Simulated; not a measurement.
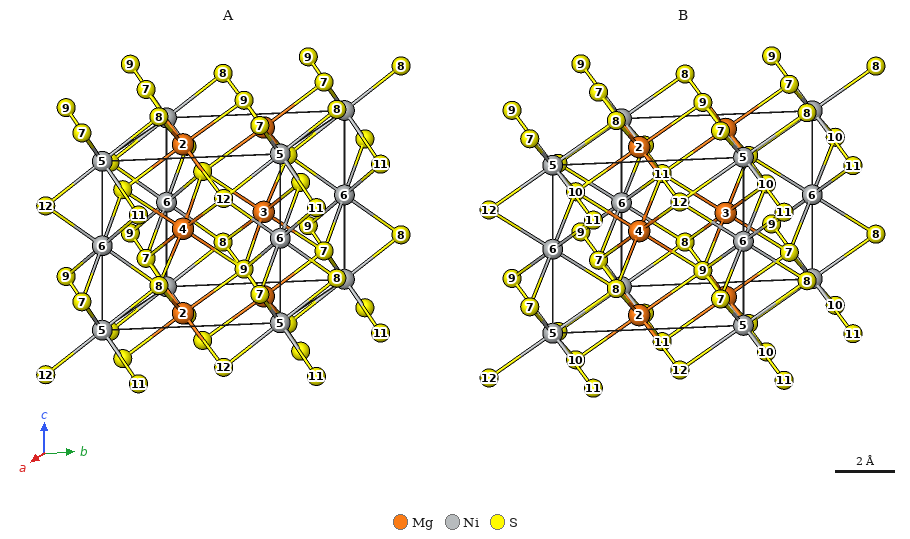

Two geometries of solid Mg$_{2}$NiS$_{3}$ (a generated structure, set up in P6_3/mcm) (coarse preliminary run), drawn at one scale. One is the start of a relaxation, the other its converged end. A ball-and-stick model of the cell of the calculation, seen slightly off an axis.

Level of theory: DFT PBE, scalar-relativistic, plane waves, PAW. Settings: plane-wave cutoff 420 eV; k-point mesh 3 × 3 × 4; occupations gaussian; smearing width 0.1 eV; collinear spin; cell and atoms relaxed; force threshold 0.04 eV/Å; at most 70 steps.

Q: Which one is relaxed?

A: Structure A is the relaxed one. The largest moves relative to the cell, 0.095 Å, are those of S atoms. Mg and Ni stay in place. The drawn cell changes as follows: a = b 6.655 → 6.207 Å (−6.7 %), c 5.990 → 6.019 Å (+0.5 %); the volume changes by −12.6 %. Some distances before and after: Ni–S 2.676 → 2.482 Å, Mg–S 2.676 → 2.598 Å. Among the angles between lasting bonds that change: Ni–S–Ni 68.0° → 74.6°, S–Ni–S 88.3° → 92.9°, S–Ni–S 91.7° → 87.1°. The space group stays P6_3/mcm (No. 193). After 3 accepted moves (4 points after the start) the energy has fallen by 103 meV per atom. The largest force component goes from 0.57 to 0.022 eV/Å. Pressure: −7.78 GPa at the start and −0.12 GPa at the end. The SCF was repeated once at an unchanged geometry on a basis and grid sized afresh for the cell, which shifted the energy by 0.3 meV per atom at most.

Cost: the PBE cell relaxation behind this (12 atoms in its input) took 52 s of wall time on one thread of Intel Xeon 6975P-C (Granite Rapids), with a peak memory of 0.7 GiB. Launch command: `dft run input.yaml --threads 1 --pin off --max-ram 2560MiB --backend cpu --events-out ev --progress --plain --runs-dir out`. The host was shared with other jobs. The program was a development build.
